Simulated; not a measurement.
C$_{2}$H$_{9}$BOSi

Input file:

```
crystal:
  periodic: [false, false, false]
  atoms:
    - {symbol: C, position_ang: [1.598501, -1.806734, 0.904121]}
    - {symbol: C, position_ang: [2.684427, 0.361333, 2.218517]}
    - {symbol: B, position_ang: [1.665599, -0.250574, 1.170978]}
    - {symbol: O, position_ang: [0.807593, 0.545010, 0.461593]}
    - {symbol: Si, position_ang: [0.314981, 2.124878, 0.240978]}
    - {symbol: H, position_ang: [1.162287, -2.056575, -0.075522]}
    - {symbol: H, position_ang: [2.576936, -2.304293, 1.007651]}
    - {symbol: H, position_ang: [0.944036, -2.259095, 1.674912]}
    - {symbol: H, position_ang: [2.451953, 1.385145, 2.550529]}
    - {symbol: H, position_ang: [3.686412, 0.389275, 1.748089]}
    - {symbol: H, position_ang: [2.792809, -0.283342, 3.106828]}
    - {symbol: H, position_ang: [-1.165674, 2.169723, 0.379152]}
    - {symbol: H, position_ang: [0.704457, 2.550386, -1.130975]}
    - {symbol: H, position_ang: [0.931656, 3.047899, 1.238324]}
basis:
  gaussian: {orbitals: def2-SVPD}
hamiltonian: {xc: pbe0}
output: {forces: true, orbitals: {seedname: orbitals}}
```

Launched as:

```sh
dft run input.yaml --threads 2 --pin off --max-ram 4350MiB --events-out events.jsonl --progress --plain --runs-dir runs
```

Geometry: B3LYP/def2-SVP.

Level of theory: isolated molecule in a Gaussian basis; Kohn-Sham density functional theory, functional PBE0.

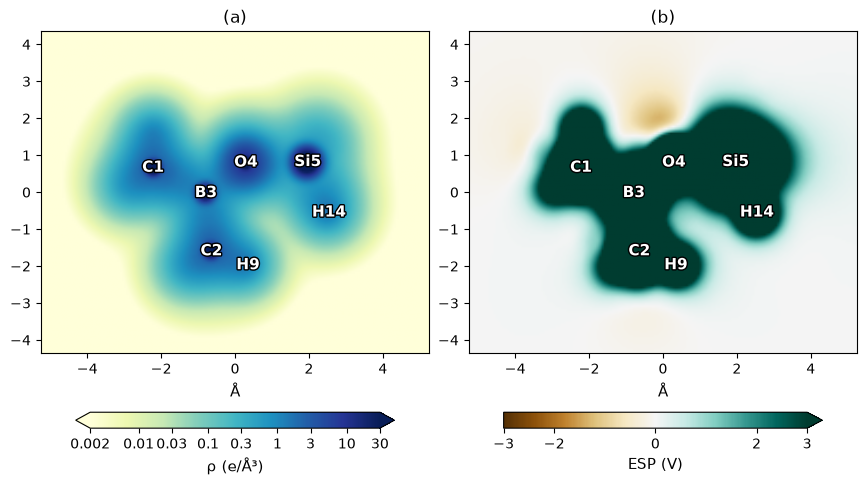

Figure 1. (a) total electron density; (b) electrostatic potential on the plane of atoms B3, O4 and Si5.

Q: Interpret the plot.

A: The section cuts through C, B, O, Si and H sites. B–O (1.37 Å): ρ at the midpoint is about 2 e/Å³. C–B (1.58 Å): ρ at the midpoint is about 1.4 e/Å³. Si–O (1.67 Å): ρ at the midpoint is about 1 e/Å³. C–H (1.10 Å): ρ at the midpoint is about 1.9 e/Å³. Si–H (1.49 Å): ρ is about 0.78 e/Å³ halfway. In this plane, outside the dense part of the molecule, the potential is most negative (−1.3 V) near O4.

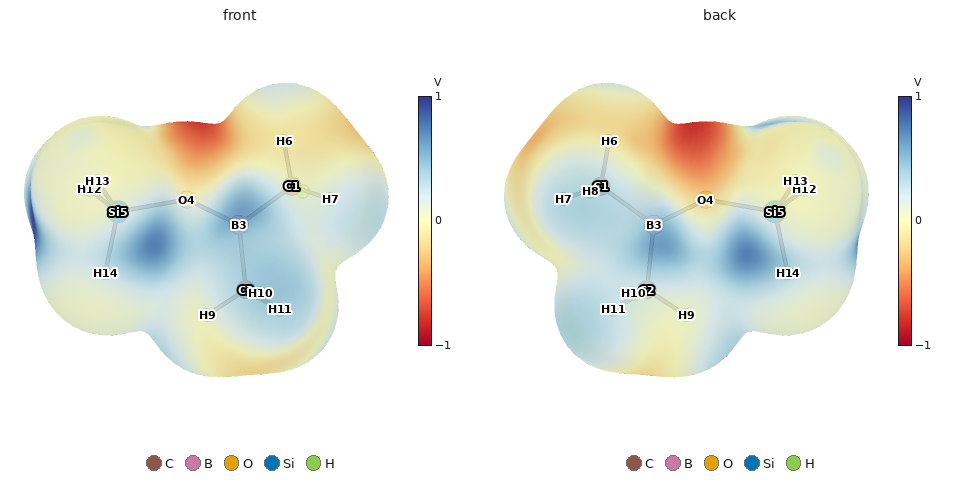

Figure 2. The molecular electrostatic potential painted on the density surface at 0.001 e/bohr³, seen from the front and from behind; the colour scale runs from red (negative) to blue (positive).

Q: Describe the electrostatic potential map.

A: The most negative region (about −0.8 V) lies over O4, the most positive (about +0.9 V) over Si5.

Q: What dipole moment does the calculation give?

A: Its dipole moment is 0.57 D.

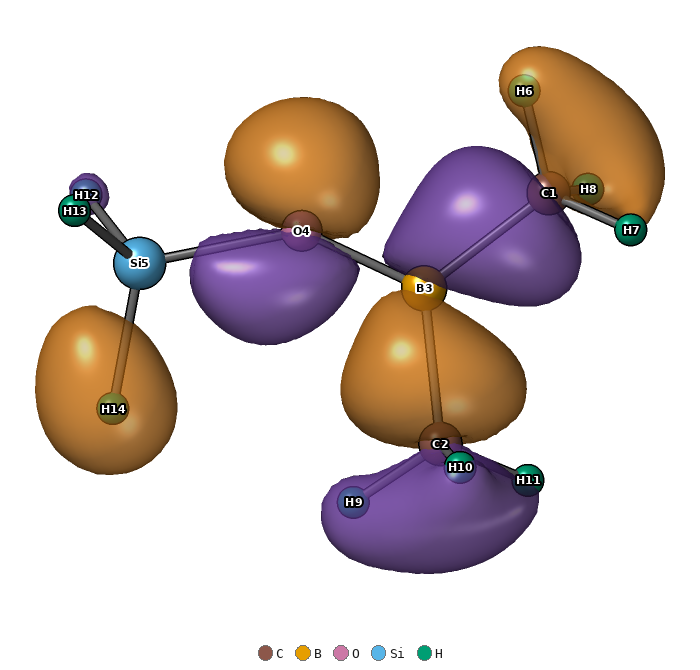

Figure 3. The HOMO at ±0.1 Å⁻³ᐟ² (orange and purple are the two phases), seen across its widest extent.

Q: What is the character of this orbital?

A: By Hirshfeld shares it lies mainly on O4 (about 25 %), C2 (about 20 %), C1 (about 20 %) and B3 (about 15 %). Its energy is −7.98 eV.

The run behind this (14 atoms in its input) took 6.3 s of wall time on 2 threads of Intel Xeon at 2.7 GHz. The host was shared with other jobs. The program was a development build.
